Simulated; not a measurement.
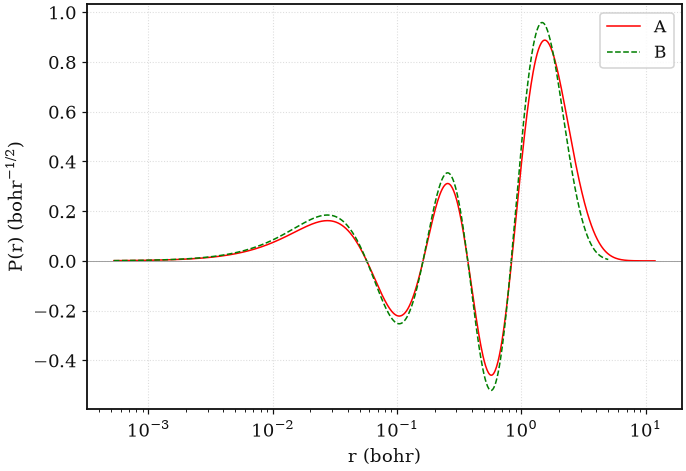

Two charge states of americium were computed: Am⁵⁺ in [Rn] 5f4 (high spin); Am⁺ in [Rn] 5f7 7s1 (high spin). Level of theory: scalar-relativistic Kohn-Sham, PBE, spin-polarised, spherical densities, point nucleus. Computed with the in-house radial solver.

The plot shows P(r) = r R(r) of the 6p down orbital in both runs (large components where relativistic).

Q: Which curve belongs to which run?

Answer: A is Am⁺ in [Rn] 5f7 7s1 (high spin) (⟨r⟩ = 1.76 bohr, eigenvalue −27.2 eV); B is Am⁵⁺ in [Rn] 5f4 (high spin) (⟨r⟩ = 1.59 bohr, eigenvalue −75.3 eV). Fewer electrons screen less, so the orbital shrinks.

Run times: of two timed runs behind this, the shorter took 0.55 s of wall time and the longer 0.61 s, on one thread (processor not recorded).
